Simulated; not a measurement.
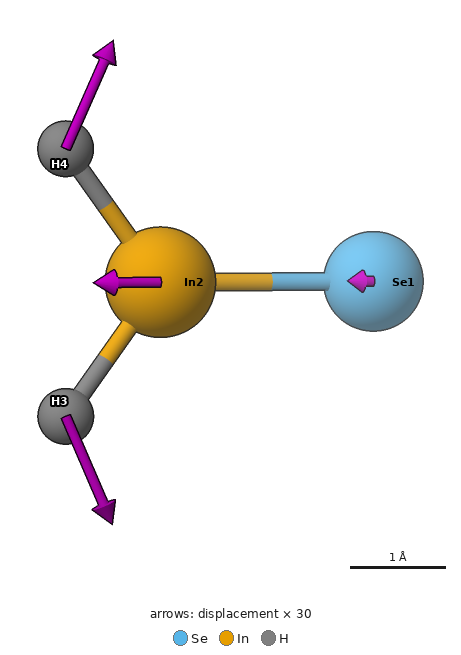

This is a relaxation of InH₂Se (charge −1). The starting structure is drawn; purple arrows show the displacements, 30 times their true length. The two geometries are superimposed by the best rigid fit.

A ball-and-stick model, seen at a tilt.

The calculation used RKS PBE0-D4/def2-TZVPD.

Input file:
```yaml
crystal:
  periodic: [false, false, false]
  atoms:
    - {symbol: Se, position_ang: [-1.890310, 0.688410, -1.175700]}
    - {symbol: In, position_ang: [0.054290, -0.019370, 0.033000]}
    - {symbol: H, position_ang: [0.735570, -1.647540, 0.095240]}
    - {symbol: H, position_ang: [1.100450, 0.978490, 1.047470]}
basis:
  gaussian: {orbitals: def2-TZVPD}
total_charge: -1
hamiltonian: {xc: pbe0, dispersion: d4}
relax: {f_tol: 0.005, max_steps: 200}
```

Command:
```bash
dft run in.yaml --threads 2 --pin off --events-out ev --progress --plain --max-ram 4352MiB
```

Q: What happened in the run?

A: After 3 accepted moves (4 points after the start) the energy has fallen by 0.007 eV. The largest force component goes from 0.16 to 0.001 eV/Å. The line search rejected the trial step at point 1 of the run, counted from 0. The largest moves after the best rigid fit, 0.042 Å, are those of H3 and H4. By element the largest moves are H 0.042 Å, In 0.025 Å, Se 0.010 Å. Some distances before and after: Se1–In2 2.397 → 2.412 Å, In2–H3 1.766 → 1.772 Å. Among the angles between lasting bonds that change: H3–In2–H4 105.8° → 109.5°. The run took 15 s on 2 threads of Arm Neoverse V2, on a shared host.
